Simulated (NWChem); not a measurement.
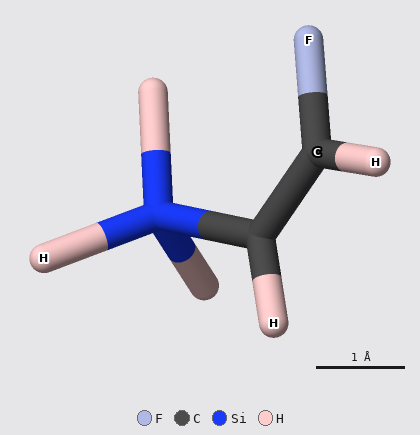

The input geometry (stick view, seen at a tilt).

Molecular dynamics of C2H5FSi

The run: molecular dynamics of C2H5FSi. Method and program: BLYP/MINI, RKS, dispersion D2 (NWChem 7.3.0).

The geometry comes from this level: GFN2-xTB.

**The input**
```python
from ase.io import read
from ase.calculators.nwchem import NWChem
from ase import units
import numpy as np
from ase.md.velocitydistribution import MaxwellBoltzmannDistribution, Stationary, ZeroRotation
from ase.md.verlet import VelocityVerlet

system = read('c2h5fsi.sdf')

calc = NWChem(
    label='c2h5fsi',
    theory='dft',
    memory='2200 mb',
    basis='MINI',
    basispar='spherical bse',
    dft={'xc': 'becke88 lyp', 'mult': '1', 'disp': 'vdw 2', 'grid': 'coarse', 'convergence': 'energy 1e-07', 'mulliken': None, 'print': 'low'},
)
system.calc = calc

MaxwellBoltzmannDistribution(system, temperature_K=300, rng=np.random.default_rng(40169))
Stationary(system)
ZeroRotation(system)
dyn = VelocityVerlet(system, timestep=1 * units.fs, trajectory="opt.traj", logfile="-")
dyn.run(10)
```

**File c2h5fsi.sdf**
```

     RDKit          3D

  9  8  0  0  0  0  0  0  0  0999 V2000
   -0.3636    0.8813   -1.8955 F   0  0  0  0  0  0  0  0  0  0  0  0
    0.6410    0.9777   -1.0054 C   0  0  0  0  0  0  0  0  0  0  0  0
    0.6409    0.3143    0.1343 C   0  0  0  0  0  0  0  0  0  0  0  0
   -0.7174   -0.8573    0.7169 Si  0  0  0  0  0  4  0  0  0  0  0  0
    1.4062    1.6559   -1.3638 H   0  0  0  0  0  0  0  0  0  0  0  0
    1.4986    0.4686    0.7721 H   0  0  0  0  0  0  0  0  0  0  0  0
   -1.7761   -0.9467   -0.2815 H   0  0  0  0  0  0  0  0  0  0  0  0
   -0.0946   -2.1656    0.9407 H   0  0  0  0  0  0  0  0  0  0  0  0
   -1.2349   -0.3282    1.9822 H   0  0  0  0  0  0  0  0  0  0  0  0
  2  1  1  0
  3  2  2  0
  4  3  1  0
  5  2  1  0
  6  3  1  0
  7  4  1  0
  8  4  1  0
  9  4  1  0
M  END
$$$$
```

**File c2h5fsi.nwi**
```
title "c2h5fsi"

permanent_dir c2h5fsi

scratch_dir c2h5fsi

start c2h5fsi

geometry units angstrom nocenter noautosym noautoz
  F  -4.1595275945480492e-01 8.7947304647090319e-01 -1.9785251498122944e+00
  C  6.8367625139620514e-01 1.0592774724242364e+00 -1.0320388391144280e+00
  C  6.8055807212573460e-01 2.4600948289193528e-01 2.4107053281166169e-01
  Si -7.1285242682617933e-01 -8.5089991669001419e-01 7.3487330910118731e-01
  H  1.6717163759363234e+00 1.8033326995108576e+00 -1.3748778618036184e+00
  H  1.6050506303516197e+00 5.8331206912198375e-01 7.7398739654170501e-01
  H  -2.0166214621309129e+00 -9.5540387543946459e-01 -6.2198655397865754e-01
  H  -1.5928796409171836e-01 -2.5988789403722521e+00 9.8457526462699463e-01
  H  -1.4227124167331098e+00 -4.5056907163812160e-01 2.3972374288357505e+00
end

memory 2200 mb

basis spherical bse noprint
   * library MINI
end

dft
  xc becke88 lyp
  mult 1
  disp vdw 2
  grid coarse
  convergence energy 1e-07
  mulliken
  print low
end

task dft gradient
```

Launched with:
```bash
export ASE_NWCHEM_COMMAND="nwchem PREFIX.nwi > PREFIX.nwo"
python run.py
```

**Output**
```
DeprecationWarning: Use thermalize_momenta
Time[ps]      Etot[eV]     Epot[eV]     Ekin[eV]    T[K]
0.0000      -12666.5290  -12666.8636       0.3346   287.6
0.0010      -12666.5419  -12667.0411       0.4992   429.1
0.0020      -12666.5802  -12667.6288       1.0487   901.4
0.0030      -12666.5890  -12668.0574       1.4684  1262.3
0.0040      -12666.5759  -12668.1111       1.5352  1319.6
0.0050      -12666.5615  -12667.9241       1.3626  1171.3
0.0060      -12666.5525  -12667.6945       1.1421   981.7
0.0070      -12666.5502  -12667.5532       1.0030   862.1
0.0080      -12666.5546  -12667.5313       0.9767   839.5
0.0090      -12666.5610  -12667.5730       1.0120   869.9
0.0100      -12666.5612  -12667.6003       1.0391   893.2
```

**Trajectory as extended XYZ (Å, eV, eV/Å), 11 frames, from step=0 to step=10**
```
9
Properties=species:S:1:pos:R:3:forces:R:3 step=0 time_fs=0.0 energy=-12666.86357
F    -0.3636    0.8813   -1.8955   -4.0348  -0.3919  -3.5701
C     0.6410    0.9777   -1.0054   -0.4711   0.3669  -1.1265
C     0.6409    0.3143    0.1343   -2.1298  -3.2069   3.2616
Si   -0.7174   -0.8573    0.7169    1.7410   1.5710  -0.8802
H     1.4062    1.6559   -1.3638    3.9403   3.1274  -1.2242
H     1.4986    0.4686    0.7721    3.3068   0.5863   2.4727
H    -1.7761   -0.9467   -0.2815   -2.4379  -0.2292  -2.2613
H    -0.0946   -2.1656    0.9407    1.2591  -2.8702   0.5499
H    -1.2349   -0.3282    1.9822   -1.1736   1.0468   2.7780
9
Properties=species:S:1:pos:R:3:forces:R:3 step=1 time_fs=1.0 energy=-12667.04108
F    -0.3613    0.8816   -1.8968   -4.1508  -0.3937  -3.6907
C     0.6385    0.9799   -1.0040   -0.7587   0.1051  -0.9580
C     0.6364    0.3094    0.1316   -0.6213  -2.8620   4.2895
Si   -0.7165   -0.8554    0.7169    1.8634   1.2554   0.1516
H     1.3994    1.6469   -1.3661    4.2730   3.3927  -1.3548
H     1.5327    0.4981    0.7731    1.9607   0.3268   1.5054
H    -1.7587   -0.9465   -0.2799   -2.6832  -0.2281  -2.4968
H    -0.1091   -2.1975    0.9420    1.0227  -2.3724   0.4430
H    -1.2509   -0.3456    2.0214   -0.9057   0.7760   2.1109
9
Properties=species:S:1:pos:R:3:forces:R:3 step=2 time_fs=2.0 energy=-12667.62884
F    -0.3612    0.8818   -1.9000   -4.1082  -0.3663  -3.6944
C     0.6354    0.9821   -1.0034    0.6874   1.2381  -1.4188
C     0.6314    0.3023    0.1323    1.2869  -2.1431   5.1600
Si   -0.7149   -0.8530    0.7169    1.2918   0.4820   1.0076
H     1.4334    1.6704   -1.3815    2.7611   2.0891  -0.6728
H     1.5856    0.5308    0.7885    0.2345  -0.0921   0.3394
H    -1.7670   -0.9485   -0.3023   -2.2663  -0.1720  -2.1005
H    -0.1139   -2.2521    0.9476    0.6144  -1.4434   0.2715
H    -1.2755   -0.3557    2.0808   -0.5016   0.4076   1.1080
9
Properties=species:S:1:pos:R:3:forces:R:3 step=3 time_fs=3.0 energy=-12668.05744
F    -0.3631    0.8817   -1.9050   -3.8910  -0.3161  -3.5540
C     0.6328    0.9854   -1.0040    2.4390   2.4644  -1.7984
C     0.6275    0.2934    0.1372    2.7730  -1.2147   5.2532
Si   -0.7128   -0.8504    0.7173    0.2525  -0.5084   1.4658
H     1.4939    1.7140   -1.4032    0.8010   0.4685   0.1549
H     1.6408    0.5625    0.8072   -1.0644  -0.4797  -0.4575
H    -1.7969   -0.9522   -0.3448   -1.4069  -0.0735  -1.2729
H    -0.1127   -2.3206    0.9558    0.1975  -0.4232   0.0914
H    -1.3050   -0.3618    2.1509   -0.1006   0.0827   0.1174
9
Properties=species:S:1:pos:R:3:forces:R:3 step=4 time_fs=4.0 energy=-12668.11110
F    -0.3669    0.8815   -1.9119   -3.4752  -0.2395  -3.2467
C     0.6322    0.9907   -1.0060    3.4838   2.9683  -1.7066
C     0.6258    0.2835    0.1463    3.7106  -0.1757   4.5776
Si   -0.7107   -0.8481    0.7182   -0.8575  -1.4568   1.6482
H     1.5621    1.7620   -1.4235   -0.6395  -0.6592   0.6871
H     1.6857    0.5897    0.8215   -1.8131  -0.7602  -0.8468
H    -1.8403   -0.9565   -0.3994   -0.5060   0.0281  -0.3915
H    -0.1097   -2.3931    0.9648   -0.1245   0.4370  -0.0562
H    -1.3354   -0.3671    2.2220    0.2214  -0.1420  -0.6650
9
Properties=species:S:1:pos:R:3:forces:R:3 step=5 time_fs=5.0 energy=-12667.92414
F    -0.3726    0.8812   -1.9204   -2.9228  -0.1469  -2.8171
C     0.6344    0.9983   -1.0093    3.8001   2.8057  -1.2301
C     0.6270    0.2735    0.1591    4.2146   0.8798   3.4071
Si   -0.7089   -0.8462    0.7197   -1.8402  -2.2270   1.6429
H     1.6241    1.8036   -1.4371   -1.4954  -1.2802   0.9297
H     1.7133    0.6096    0.8276   -2.1313  -0.9305  -0.9465
H    -1.8886   -0.9606   -0.4578    0.2600   0.1143   0.3641
H    -0.1079   -2.4614    0.9734   -0.3290   1.0513  -0.1582
H    -1.3637   -0.3738    2.2868    0.4438  -0.2666  -1.1918
9
Properties=species:S:1:pos:R:3:forces:R:3 step=6 time_fs=6.0 energy=-12667.69455
F    -0.3797    0.8808   -1.9304   -2.2515  -0.0430  -2.2717
C     0.6396    1.0082   -1.0137    3.5754   2.2446  -0.6354
C     0.6317    0.2642    0.1746    4.3453   1.8262   2.0155
Si   -0.7077   -0.8451    0.7217   -2.5537  -2.7635   1.5773
H     1.6718    1.8331   -1.4419   -1.9417  -1.5629   0.9903
H     1.7205    0.6206    0.8247   -2.1073  -0.9953  -0.8367
H    -1.9344   -0.9636   -0.5127    0.7910   0.1775   0.8900
H    -0.1092   -2.5197    0.9803   -0.4389   1.4374  -0.2210
H    -1.3877   -0.3830    2.3402    0.5812  -0.3210  -1.5082
9
Properties=species:S:1:pos:R:3:forces:R:3 step=7 time_fs=7.0 energy=-12667.55320
F    -0.3880    0.8803   -1.9415   -1.5106   0.0685  -1.6546
C     0.6477    1.0198   -1.0186    2.9984   1.4925  -0.0805
C     0.6398    0.2564    0.1918    4.0586   2.5374   0.5598
Si   -0.7074   -0.8449    0.7243   -2.9863  -3.0759   1.4863
H     1.7010    1.8476   -1.4372   -2.1138  -1.6302   0.9429
H     1.7075    0.6220    0.8138   -1.7362  -0.9377  -0.5313
H    -1.9726   -0.9649   -0.5591    1.1176   0.2183   1.2144
H    -0.1147   -2.5642    0.9852   -0.4870   1.6597  -0.2565
H    -1.4062   -0.3953    2.3791    0.6593  -0.3326  -1.6805
9
Properties=species:S:1:pos:R:3:forces:R:3 step=8 time_fs=8.0 energy=-12667.53128
F    -0.3971    0.8799   -1.9534   -0.7516   0.1854  -1.0168
C     0.6582    1.0327   -1.0235    2.1751   0.6411   0.3956
C     0.6512    0.2506    0.2094    3.2245   2.9026  -0.9322
Si   -0.7081   -0.8458    0.7274   -3.1782  -3.1940   1.3574
H     1.7099    1.8464   -1.4235   -2.0583  -1.5246   0.8136
H     1.6779    0.6145    0.7979   -0.9252  -0.7111   0.0088
H    -2.0001   -0.9641   -0.5938    1.3137   0.2441   1.4096
H    -0.1249   -2.5928    0.9877   -0.4982   1.7762  -0.2752
H    -1.4184   -0.4108    2.4020    0.6982  -0.3199  -1.7611
9
Properties=species:S:1:pos:R:3:forces:R:3 step=9 time_fs=9.0 energy=-12667.57300
F    -0.4065    0.8796   -1.9659   -0.0113   0.3088  -0.4027
C     0.6705    1.0461   -1.0281    1.1202  -0.3154   0.8342
C     0.6652    0.2472    0.2262    1.7273   2.8542  -2.4978
Si   -0.7100   -0.8478    0.7309   -3.1427  -3.1208   1.1713
H     1.6991    1.8307   -1.4020   -1.7318  -1.2153   0.5902
H     1.6395    0.6002    0.7820    0.4185  -0.2667   0.8255
H    -2.0151   -0.9610   -0.6151    1.3997   0.2529   1.5046
H    -0.1398   -2.6044    0.9874   -0.4759   1.7862  -0.2779
H    -1.4239   -0.4293    2.4080    0.6959  -0.2838  -1.7474
9
Properties=species:S:1:pos:R:3:forces:R:3 step=10 time_fs=10.0 energy=-12667.60029
F    -0.4159    0.8795   -1.9785    0.6662   0.4268   0.1567
C     0.6837    1.0593   -1.0320   -0.2343  -1.4502   1.3157
C     0.6806    0.2460    0.2411   -0.2102   2.4775  -4.0424
Si   -0.7128   -0.8509    0.7349   -2.9444  -2.9091   0.9313
H     1.6717    1.8033   -1.3749   -1.0112  -0.6141   0.2364
H     1.6051    0.5833    0.7740    2.0799   0.3261   1.7977
H    -2.0166   -0.9554   -0.6220    1.4223   0.2529   1.5386
H    -0.1593   -2.5989    0.9846   -0.4309   1.7219  -0.2704
H    -1.4227   -0.4506    2.3972    0.6625  -0.2318  -1.6637
```

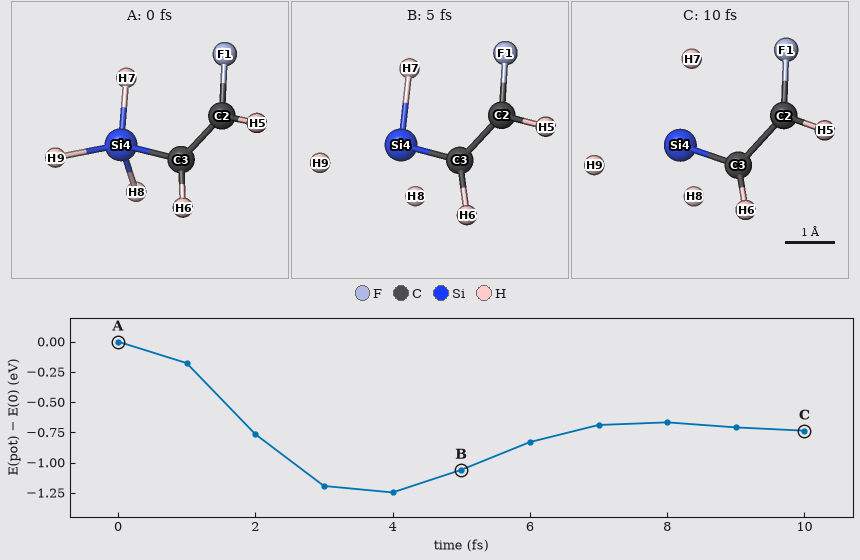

Frames of the molecular dynamics (ball-and-stick, seen at a tilt) above the curves, on which the letters mark them. The trajectory kept here has 11 frames over 10 fs. The potential energy ends 0.737 eV below its first value. After an unweighted best fit of the last frame on the first, the root-mean-square displacement is 0.28 Å, and H9 has moved furthest (0.46 Å).

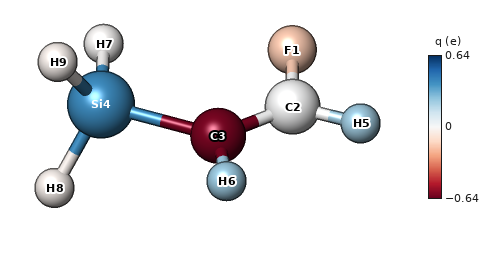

Mulliken charges, as the colour of each atom (ball-and-stick view, seen at a tilt; atoms are numbered from 1 in the order of the input). By element: F −0.17, C −0.61 to 0.00, Si +0.40 and H −0.03 to +0.23 e.

**Key numbers**

```tsv
quantity	value
outcome	finished
trajectory	11 frames kept, 10 fs
potential energy (last step)	−465.525728 hartree
dispersion energy (last step)	−0.005974 hartree
largest force (last step)	4.746 eV/Å
hardware	1 thread of AMD EPYC (Zen 5), 16 GiB of memory available, shared host
wall time	21 s
peak memory	0.11 GiB
```

**Notes**

So short a trajectory is not equilibrated.
